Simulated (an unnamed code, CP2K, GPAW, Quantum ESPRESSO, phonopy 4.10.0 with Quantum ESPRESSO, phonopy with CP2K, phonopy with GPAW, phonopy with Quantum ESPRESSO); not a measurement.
## SiTe2 (P-3m1): frozen phonons in the unit cell

Aim: the zone-centre modes of SiTe2 (P-3m1) from the forces on displaced atoms, in more than one program.

Program: Quantum ESPRESSO 7.5. Level of theory: DFT LDA, plane waves, GBRV ultrasoft pseudopotentials (first level). Results are calculated unless marked as measured.

## 1. Starting point

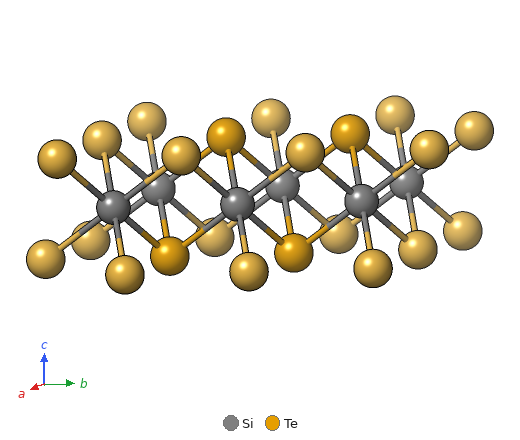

Start, viewed slightly off an axis; silicon grey, tellurium orange. 1×2×1 cells are drawn. Some periodic images of atoms are drawn too.

The cell holds 3 atoms: 1 Si and 2 Te. Its edges and angles: a = 3.680 Å, b = 3.680 Å, c = 20.000 Å, α = 90.0°, β = 90.0°, γ = 120.0°. Vacuum lies along c.

## 2. A probe with smearing

A cheap run with smearing and empty bands tells whether the crystal has a gap, which sets the smearing width and the k meshes later on.

This step: DFT LDA, scalar-relativistic, plane waves, PAW; PAW set soft_1 (unnamed code).

Input file input.yaml:

```yaml
crystal:
  lattice:
    - [3.68, 0.0, 0.0]
    - [-1.84, 3.18697, 0.0]
    - [0.0, 0.0, 20.0]
  atoms:
    - { symbol: Si, position: [0.0, 0.0, 0.5] }
    - { symbol: Te, position: [0.333333, 0.666667, 0.5828] }
    - { symbol: Te, position: [0.666667, 0.333333, 0.4172] }
kpoints:
  mp_grid: { grid: [6, 6, 1] }
hamiltonian:
  xc: lda
  pseudopotentials: { kind: paw, paw: { folder: soft_1 }, xc_functional: pbe }
scf:
  occupations: { method: gaussian, width: 0.1 }
output:
  forces: true
  stress: true
  eigenvalues: true
```

Run with:

```bash
> dft run input.yaml --threads 2 --pin off --max-ram 5120MiB --backend cpu --events-out ev --progress --plain --runs-dir out
```

Numbers of over 12 decimals in the logs are rounded to 6 here.

Output:

```text
Warning: the atoms were moved onto the symmetric positions of the space group found under crystal.symmetry.tolerance 1.0e-5 (fractional; no operation is sought that the atoms, as they stand in a round, miss by more than twice it, and no atom is moved by as much as it), and the run uses the moved positions. Before a round's move an operation carried an atom to 3.68e-6 Å from where it should land, the largest such dist [...]
Engine: dft, x86_64-unknown-linux-gnu
Pseudopotentials: kind: paw
Pseudopotential: Si, paw, valence charge 4, recommended cutoff 420 eV (normal), soft_1/Si.paw
Pseudopotential: Te, paw, valence charge 16, recommended cutoff 420 eV (normal), soft_1/Te.paw
Functional definition: SPW92
  exchange = slater_x
  correlation = pw_c
Crystal: 3 atoms, lattice volume = 234.561 Å³
Basis set: ecut = 420 eV, 4603 PW (Γ)
Bands: 22, of which v1, the nominal top of the filled ones, is band 18 counted from 1 (17 counted from 0)
[...]
E_core_change = 1.441615  (= ΣΔE_core)
  E_smearing   = -0.007729  (= −TS)
  E_closure    = -0.000000  (closes the sum)
  Σ components = -14262.972008   (vs F -14262.972008, Δ=0.00e0)
--- Forces (eV/Å), atoms counted from 1 ---
  atom   1  Si    -0.00000000     0.00000000     0.00000000
  atom   2  Te    -0.00000000    -0.00000000    -0.25965276
  atom   3  Te     0.00000000     0.00000000     0.25965276
  max |Σ_I F_I| component: 1.16e-18 eV/Å
--- Stress (GPa, compression-positive) ---
        0.121353      -0.000000      -0.000000
       -0.000000       0.121353       0.000000
       -0.000000       0.000000      -0.586799
  P = ⅓ Tr σ = -0.1147 GPa (-1.147 kbar)
--- Band table (eV; the first three rows and the last of 7) ---
  k-point 0: bands = [... 14 lower, -0.4757, -0.4757, 0.0747, 0.0747, 1.4331, 3.2605, 3.2709, 3.2709]
  k-point 1: bands = [... 14 lower, -2.3339, -1.5772, -1.4834, 0.1615, 1.6165, 3.0417, 3.7563, 4.2002]
  k-point 2: bands = [... 14 lower, -3.5955, -2.4566, -1.7314, -0.4181, -0.0937, 3.1825, 3.3547, 4.2808]
  k-point 6: bands = [... 14 lower, -4.8636, -4.7786, -1.8538, -1.8538, 0.1649, 3.6703, 3.6703, 4.2131]
[key lines of the parts left out:]
SCF converged after 7 iterations
Free energy (F): -14262.972008 eV
Fermi energy:    -0.032247 eV
```

Elapsed: 1.3 s, on 2 threads of Intel Xeon at 2.60GHz (Ice Lake), shared host; peak memory 0.46 GiB.

Numbers from this step:

| Property | Result |
| --- | --- |
| gap on the k-mesh | 0 eV |
| area per atom | 3.909 Å² |

No gap opens on this mesh, so smearing is kept.

## 3. The level's own cell, Quantum ESPRESSO LDA

A level has its own equilibrium cell, which is sought here; levels that aren't relaxed below take the first one's cell. Plane waves with GBRV ultrasoft potentials: the basis doesn't move with the atoms and converges with the cutoff.

This step: DFT LDA, plane waves, GBRV ultrasoft pseudopotentials (Quantum ESPRESSO 7.5).

Input file relax.py:

```python
import os
import numpy as np
from ase.io import read, write
from ase.calculators.espresso import Espresso, EspressoProfile
from ase.constraints import FixSymmetry
from ase.optimize import BFGS
from ase.filters import FrechetCellFilter

def calculator(label):
    return Espresso(profile=EspressoProfile(command='mpirun -n 2 pw.x -nk 2', pseudo_dir=os.path.abspath('pseudo')), directory=label,
                    pseudopotentials={'Si': 'Si.upf', 'Te': 'Te.upf'}, kpts=(15, 15, 1),
                    input_data=dict(ecutwfc=54.0, ecutrho=324.0, occupations='smearing', smearing='fd', degauss=0.00735, conv_thr=1e-10,
                                    mixing_beta=0.7, electron_maxstep=200, tprnfor=True, tstress=True))

atoms = read('POSCAR')
atoms.set_constraint(FixSymmetry(atoms, symprec=1e-3))
atoms.calc = calculator('relax')
opt = BFGS(FrechetCellFilter(atoms, mask=[1, 1, 0, 0, 0, 1]), trajectory='relax.traj')
if not opt.run(fmax=0.002, steps=80):
    raise RuntimeError('relaxation not converged')
print('cell', atoms.cell.cellpar().round(4), 'volume per atom', round(atoms.get_volume() / len(atoms), 4))
```

Input file POSCAR:

```
Si Te
 1.0000000000000000
     3.6800000000000002    0.0000000000000000    0.0000000000000000
    -1.8400000000000001    3.1869700000000001    0.0000000000000000
     0.0000000000000000    0.0000000000000000   20.0000000000000000
 Si  Te 
   1   2
Direct
  0.0000000000000000  0.0000000000000000  0.5000000000000000
  0.3333329999999999  0.6666669999999999  0.5828000000000000
  0.6666670000000000  0.3333330000000000  0.4172000000000001
```

Run with:

```bash
> python relax.py
```

Output:

```text
[clock times left out]
Step          Energy          fmax
BFGS:    0     -853.001510        0.315176
BFGS:    1     -853.005128        0.281529
BFGS:    2     -853.020851        0.059643
BFGS:    3     -853.021061        0.053024
BFGS:    4     -853.021281        0.033527
BFGS:    5     -853.021389        0.008579
BFGS:    6     -853.021414        0.002529
BFGS:    7     -853.021414        0.000319
cell [  3.7207   3.7207  20.      90.      90.     120.    ] volume per atom 79.9278
```

The steps of the relaxation:

```tsv
step	energy less that of the first step (eV)	largest force (eV/Å)	volume (Å³)
1	0.0000	0.3152	234.56
2	-0.0036	0.2815	234.97
3	-0.0193	0.0596	239.05
4	-0.0196	0.0312	238.97
5	-0.0198	0.0059	239.18
6	-0.0199	0.0056	239.59
7	-0.0199	0.0025	239.76
8	-0.0199	0.0003	239.78
```

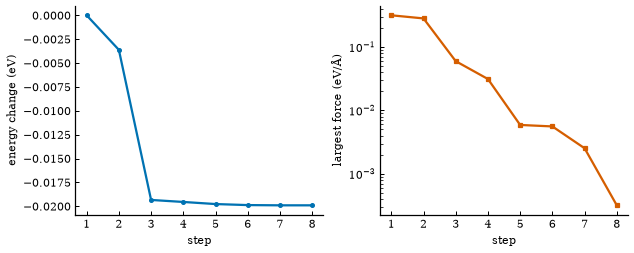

Energy and largest force along the relaxation.

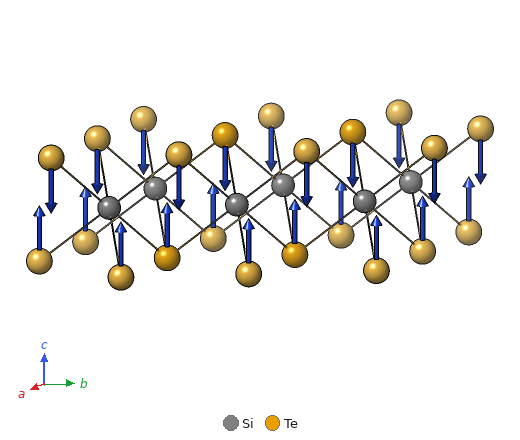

Displacements in the relaxation, exaggerated, measured against the changing cell; the longest in the cell stands for 0.04 Å. 1×2×1 cells are drawn. Some periodic images of atoms are drawn too.

```tsv
cell as run	before	after	change
a (Å)	3.680	3.721	+1.1 %
b (Å)	3.680	3.721	+1.1 %
```

The atoms that moved most (Å, along periodic axes as changes of fractional coordinates times the final cell, across vacuum about the mean position):

```tsv
atom	dx	dy	dz	length
Te2	0.000	0.000	-0.043	0.043
Te3	0.000	0.000	0.043	0.043
```

The relaxed structure:

```
CELL_PARAMETERS angstrom
3.72074 0.00000 0.00000
-1.86037 3.22225 0.00000
0.00000 0.00000 20.00000
ATOMIC_POSITIONS crystal
Si 0.00000 0.00000 0.50000
Te 0.33333 0.66667 0.58067
Te 0.66667 0.33333 0.41933
```

Numbers from this step:

* area per atom: 3.996 Å²

The cutoff is raised for this step, since the stress converges more slowly than the forces and a low one would shrink the cell.

## 4. Forces on displaced atoms, Quantum ESPRESSO LDA (own cell)

At the zone centre all cells move alike, so single atoms of the unit cell are moved, by 0.02 Å along the few directions that symmetry leaves unlike. In this tall cell the chosen directions point almost along c, so the in-plane shifts are only some thousandths of an Å and the in-plane and shear modes carry more noise.

Input file forces.py:

```python
import os
import numpy as np
from ase.io import read, write
from ase.calculators.espresso import Espresso, EspressoProfile
from glob import glob

def calculator(label):
    return Espresso(profile=EspressoProfile(command='mpirun -n 2 pw.x -nk 2', pseudo_dir=os.path.abspath('pseudo')), directory=label,
                    pseudopotentials={'Si': 'Si.upf', 'Te': 'Te.upf'}, kpts=(15, 15, 1),
                    input_data=dict(ecutwfc=40.0, ecutrho=240.0, occupations='smearing', smearing='fd', degauss=0.00735, conv_thr=1e-10,
                                    mixing_beta=0.7, electron_maxstep=200, tprnfor=True, tstress=False))

forces = []
for name in sorted(glob('POSCAR-*')):
    atoms = read(name, format='vasp')
    atoms.calc = calculator(name.replace('POSCAR', 'disp'))
    forces.append(atoms.get_forces())
    print(name, 'energy', round(atoms.get_potential_energy(), 6), 'eV  largest force', round(float(abs(forces[-1]).max()), 5), 'eV/A', flush=True)
np.save('forces.npy', np.array(forces))
```

Input file POSCAR:

```
Si Te
 1.0000000000000000
     3.7207391107075098    0.0000000000000000    0.0000000000000000
    -1.8603695803537554    3.2222545762932673    0.0000000000000000
     0.0000000000000000    0.0000000000000000   20.0000000000000000
 Si  Te 
   1   2
Direct
  0.0000000000000000  0.0000000000000000  0.5000000000000000
  0.3333333333333333  0.6666666666666666  0.5806707000000000
  0.6666666666666666  0.3333333333333333  0.4193293000000001
```

Input file displace.py:

```python
import phonopy
from phonopy.interface.calculator import read_crystal_structure, write_supercells_with_displacements

cell, info = read_crystal_structure('POSCAR', interface_mode='vasp')
ph = phonopy.Phonopy(cell, supercell_matrix=[1, 1, 1], primitive_matrix='P')
ph.generate_displacements(distance=0.02)
write_supercells_with_displacements('vasp', ph.supercell, ph.supercells_with_displacements)
ph.save('phonopy_disp.yaml')
print(len(ph.supercells_with_displacements), 'displaced supercells of', len(ph.supercell), 'atoms')
```

Run with:

```bash
> python displace.py
> python forces.py
```

Output:

```text
POSCAR-001 energy -853.019084 eV  largest force 0.17162 eV/A
POSCAR-002 energy -853.019328 eV  largest force 0.14003 eV/A
POSCAR-003 energy -853.019264 eV  largest force 0.14798 eV/A
```

The largest force components lie between 0.14 and 0.17 eV/Å. The forces are taken at 40 Ry, well under the cutoff of the relaxation, so they carry a larger basis error.

## 5. Force constants by phonopy, Quantum ESPRESSO LDA (own cell)

Forces over shifts give the constants, symmetry fills in the rest, and the drift of the forces is removed so that the acoustic modes vanish at Γ.

Input file phonons.py:

```python
import numpy as np
import phonopy

ph = phonopy.load('phonopy_disp.yaml', produce_fc=False, is_nac=False)
f = np.load('forces.npy')
ph.forces = f - f.mean(axis=1, keepdims=True)
ph.produce_force_constants()
ph.symmetrize_force_constants()
ph.run_qpoints([[0, 0, 0]])
print('THz', np.round(ph.qpoints.frequencies[0], 3))
ph.set_irreps([0, 0, 0], degeneracy_tolerance=0.05)
ph.show_irreps()
```

Run with:

```bash
> python phonons.py
```

Output:

```text
THz [-0.     0.     0.     2.539  2.539  4.44   6.389  6.389  9.179]

-------------------------------
  Irreducible representations
-------------------------------
q-point: [0. 0. 0.]
Point group: -3m
Point group at q-point: -3m

Original rotation matrices:

     1         2         3         4         5         6
 --------  --------  --------  --------  --------  --------
  1  0  0  -1  0  0   0 -1  0   0  1  0  -1  1  0   1 -1  0
  0  1  0   0 -1  0   1 -1  0  -1  1  0  -1  0  0   1  0  0
  0  0  1   0  0 -1   0  0  1   0  0 -1   0  0  1   0  0 -1

     7         8         9        10        11        12
 --------  --------  --------  --------  --------  --------
  0  1  0   0 -1  0   1 -1  0  -1  1  0  -1  0  0   1  0  0
  1  0  0  -1  0  0   0 -1  0   0  1  0  -1  1  0   1 -1  0
  0  0 -1   0  0  1   0  0 -1   0  0  1   0  0 -1   0  0  1

Transformation matrix:

 1.000  0.000  0.000
 0.000  1.000  0.000
 0.000  0.000  1.000

Rotation matrices after transformation matrix:

     E         i        C3        S6        C3        S6
 --------  --------  --------  --------  --------  --------
  1  0  0  -1  0  0   0 -1  0   0  1  0  -1  1  0   1 -1  0
  0  1  0   0 -1  0   1 -1  0  -1  1  0  -1  0  0   1  0  0
  0  0  1   0  0 -1   0  0  1   0  0 -1   0  0  1   0  0 -1

    C2'       sgd       C2'       sgd       C2'       sgd
 --------  --------  --------  --------  --------  --------
  0  1  0   0 -1  0   1 -1  0  -1  1  0  -1  0  0   1  0  0
  1  0  0  -1  0  0   0 -1  0   0  1  0  -1  1  0   1 -1  0
  0  0 -1   0  0  1   0  0 -1   0  0  1   0  0 -1   0  0  1

Character table:

  1 (  -0.000): Not found. Try adjusting tolerance value in IRREPS.
    ( 3,   0.0) ( 3, 180.0) ( 0,   0.0) ( 0,   0.0) ( 0,   0.0) ( 0,   0.0)
    ( 1, 180.0) ( 1,   0.0) ( 1, 180.0) ( 1,   0.0) ( 1, 180.0) ( 1,   0.0)

  4 (   2.539): Eg
    ( 2,   0.0) ( 2,   0.0) ( 1, 180.0) ( 1, 180.0) ( 1, 180.0) ( 1, 180.0)
    ( 0,   0.0) ( 0,   0.0) ( 0,   0.0) ( 0,   0.0) ( 0,   0.0) ( 0,   0.0)

  6 (   4.440): A1g
    ( 1,   0.0) ( 1,   0.0) ( 1,   0.0) ( 1,   0.0) ( 1,   0.0) ( 1,   0.0)
    ( 1,   0.0) ( 1,   0.0) ( 1,   0.0) ( 1,   0.0) ( 1,   0.0) ( 1,   0.0)

  7 (   6.389): Eu
    ( 2,   0.0) ( 2, 180.0) ( 1, 180.0) ( 1,   0.0) ( 1, 180.0) ( 1,   0.0)
    ( 0,   0.0) ( 0,   0.0) ( 0,   0.0) ( 0,   0.0) ( 0,   0.0) ( 0,   0.0)

  9 (   9.179): A2u
    ( 1,   0.0) ( 1, 180.0) ( 1,   0.0) ( 1, 180.0) ( 1,   0.0) ( 1, 180.0)
    ( 1, 180.0) ( 1,   0.0) ( 1, 180.0) ( 1,   0.0) ( 1, 180.0) ( 1,   0.0)
```

Worked out from the results:

```
highest optical zone-centre mode (no LO-TO term) : 306.2 cm⁻¹
lowest optical zone-centre mode                  : 84.7 cm⁻¹
```

No LO-TO term; unit eigenvectors of the mass-weighted matrix. The modes at Γ (shares of kinetic energy by element, %):

```tsv
mode	frequency (cm⁻¹)	Si %	Te %
1	0.0	10	90
2	0.0	10	90
3	0.0	10	90
4	84.7	0	100
5	84.7	0	100
6	148.1	0	100
7	213.1	90	10
8	213.1	90	10
9	306.2	90	10
```

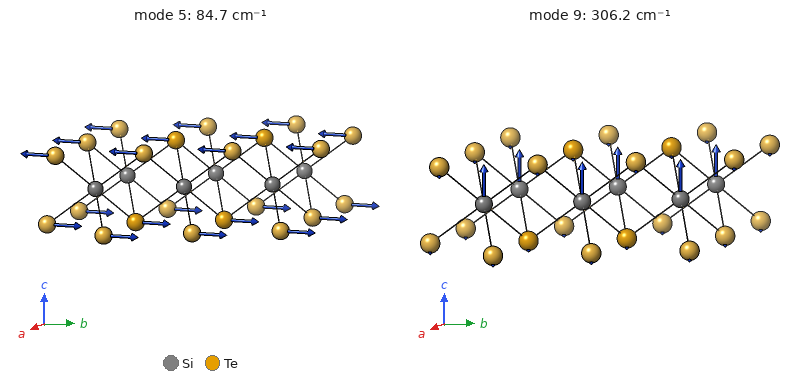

Displacement patterns of modes 5 and 9 at Γ; arrows are exaggerated. 1×2×1 cells are drawn. Some periodic images of atoms are drawn too.

The lowest optical mode at Γ lies at 85 cm⁻¹.

## 6. Relaxing the cell, GPAW LDA

A level has its own equilibrium cell, which is sought here; levels that aren't relaxed below take the first one's cell. Plane waves don't move with the atoms and converge with the cutoff; the PAW setups add fixed atomic parts.

This step: DFT LDA, scalar-relativistic, plane waves, GPAW PAW setups (GPAW 26.7.0).

Input file relax.py:

```python
import os
import numpy as np
from ase.io import read, write
from gpaw import GPAW, PW, FermiDirac
from ase.constraints import FixSymmetry
from ase.optimize import BFGS
from ase.filters import FrechetCellFilter

def calculator(label):
    return GPAW(mode=PW(650), xc='LDA', kpts={'size': (15, 15, 1), 'gamma': True}, occupations=FermiDirac(0.1),
                convergence={'forces': 1e-4, 'density': 1e-7}, maxiter=200, txt=label + '.txt')

atoms = read('POSCAR')
atoms.set_constraint(FixSymmetry(atoms, symprec=1e-3))
atoms.calc = calculator('relax')
opt = BFGS(FrechetCellFilter(atoms, mask=[1, 1, 0, 0, 0, 1]), trajectory='relax.traj')
if not opt.run(fmax=0.002, steps=80):
    raise RuntimeError('relaxation not converged')
print('cell', atoms.cell.cellpar().round(4), 'volume per atom', round(atoms.get_volume() / len(atoms), 4))
```

POSCAR is that of step 4.

Run with:

```bash
> mpirun -n 2 gpaw python relax.py
```

Output:

```text
[clock times left out]
Step          Energy          fmax
BFGS:    0      -13.511974        0.085133
BFGS:    1      -13.512280        0.070951
BFGS:    2      -13.512900        0.007894
BFGS:    3      -13.512903        0.006560
BFGS:    4      -13.512912        0.001986
cell [  3.7114   3.7114  20.      90.      90.     120.    ] volume per atom 79.5279
cell [  3.7114   3.7114  20.      90.      90.     120.    ] volume per atom 79.5279
```

Relaxation path:

```tsv
step	energy less that of the first step (eV)	largest force (eV/Å)	volume (Å³)
1	0.0000	0.0676	239.78
2	-0.0003	0.0541	239.59
3	-0.0009	0.0079	238.69
4	-0.0009	0.0066	238.68
5	-0.0009	0.0006	238.58
```

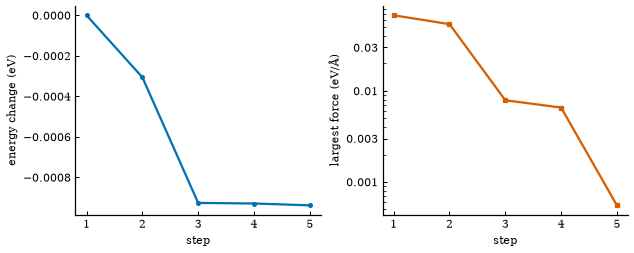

Energy and largest force along the relaxation.

```tsv
cell as run	before	after	change
a (Å)	3.721	3.711	-0.3 %
b (Å)	3.721	3.711	-0.3 %
```

The relaxed structure:

```xyz
3
Lattice="3.7114 0.0000 0.0000 -1.8557 3.2142 0.0000 0.0000 0.0000 20.0000" Properties=species:S:1:pos:R:3
Si    0.0000    0.0000   10.0000
Te    0.0000    2.1428   11.6092
Te    1.8557    1.0714    8.3908
```

Worked out from the results:

```yaml
area_per_atom: 3.976 Å²
```

The cutoff is raised for this step, since the stress converges more slowly than the forces and a low one would shrink the cell.

## 7. Forces on displaced atoms, GPAW LDA (own cell)

In this tall cell the chosen directions point almost along c, so the in-plane shifts are only some thousandths of an Å and the in-plane and shear modes carry more noise.

Input file forces.py:

```python
import os
import numpy as np
from ase.io import read, write
from gpaw import GPAW, PW, FermiDirac
from glob import glob
from ase.parallel import parprint, world

def calculator(label):
    return GPAW(mode=PW(500), xc='LDA', kpts={'size': (15, 15, 1), 'gamma': True}, occupations=FermiDirac(0.1),
                convergence={'forces': 1e-4, 'density': 1e-7}, maxiter=200, txt=label + '.txt')

forces = []
for name in sorted(glob('POSCAR-*')):
    atoms = read(name, format='vasp')
    atoms.calc = calculator(name.replace('POSCAR', 'disp'))
    forces.append(atoms.get_forces())
    parprint(name, 'energy', round(atoms.get_potential_energy(), 6), 'eV  largest force', round(float(abs(forces[-1]).max()), 5), 'eV/A', flush=True)
if world.rank == 0:
    np.save('forces.npy', np.array(forces))
```

Input file POSCAR:

```
Si Te
 1.0000000000000000
     3.7114198398899618    0.0000000000000000    0.0000000000000000
    -1.8557099199449807    3.2141838654542800    0.0000000000000000
     0.0000000000000000    0.0000000000000000   20.0000000000000000
 Si  Te 
   1   2
Direct
  0.0000000000000000  0.0000000000000000  0.5000000000000000
  0.3333333333333333  0.6666666666666665  0.5804579000000000
  0.6666666666666667  0.3333333333333333  0.4195421000000000
```

displace.py is that of step 4.

Run with:

```bash
> python displace.py
> mpirun -n 2 gpaw python forces.py
```

Output:

```text
POSCAR-001 energy -13.483242 eV  largest force 0.1745 eV/A
POSCAR-002 energy -13.483345 eV  largest force 0.1409 eV/A
POSCAR-003 energy -13.483684 eV  largest force 0.14933 eV/A
```

Numbers from this step:

```
net force left over, by displaced cell : 0, 0, 0 eV/Å
```

The largest force components lie between 0.14 and 0.17 eV/Å.

(Continued in part 2 of 2.)

[Host names and launcher messages were left out of these logs when they were recorded.]

[Logs are printed without paths, hosts, clocks, repeated set-up lines and the standing remarks that a program may print on its own settings, such as how far it seeks lower states.]

[Hosts, paths, dates, database ids (printed as entryN), source tags and the programs' standing remarks are cut or masked in the printed files.]
